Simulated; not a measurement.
```sh
dft run in.yaml --threads 2 --pin off --events-out ev --progress --plain --max-ram 4352MiB
```

```yaml
crystal:
  periodic: [false, false, false]
  atoms:
    - {symbol: O, position_ang: [0.398444, -0.455563, -1.485052]}
    - {symbol: Si, position_ang: [0.025511, -0.029223, -0.095190]}
    - {symbol: F, position_ang: [-0.898657, 1.161361, 0.323975]}
    - {symbol: F, position_ang: [0.474702, -0.676576, 1.256267]}
basis:
  gaussian: {orbitals: def2-TZVPP}
hamiltonian: {xc: pbe, dispersion: d4}
```

Describe the molecule in this file.

It has 4 atoms: 1 silicon, 1 oxygen and 2 fluorine (SiOF2). As SMILES it reads `O=[Si](F)F`. This geometry has C2v symmetry. All atoms lie on one plane. Coordination: 1 Si trigonal planar.

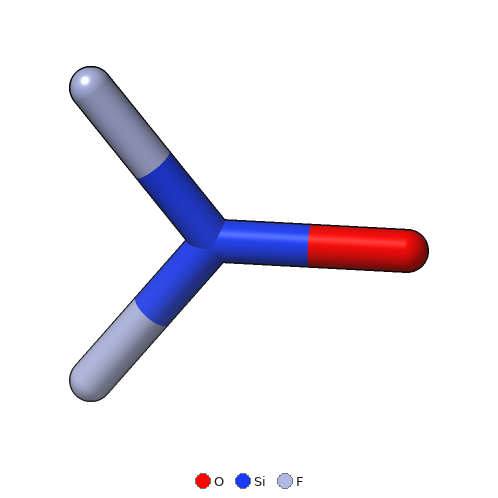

Cost: the PBE-D4/def2-TZVPP run behind this (4 atoms in its input) took 0.95 s on 2 threads of Arm Neoverse V1. The host was shared, and the program was a development build.
